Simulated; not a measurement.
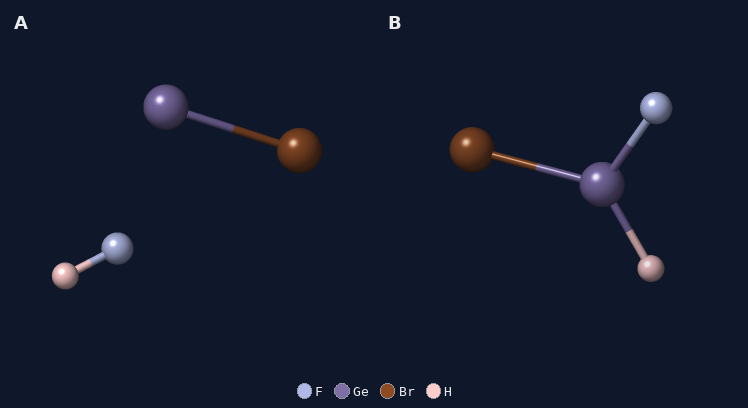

2 stationary structures of one formula. State: charge +1, singlet. Geometries: PBE0-D4/def2-TZVP. Electronic energies: RHF-CCSD(T) (frozen core)/def2-TZVPP, without zero-point energy. No frequency run is at hand to confirm each as a minimum.

### Which structure is the most stable?

A is lowest (Cs); B lies 50.8 kJ/mol above it (Cs).

Of two timed runs behind this (CCSD(T)/def2-TZVPP; inputs of 4 atoms), the shorter needed 46 s of wall time and the longer 47 s, on 2 threads of Arm Neoverse V1. The hosts were shared with other jobs. The program was a development build.
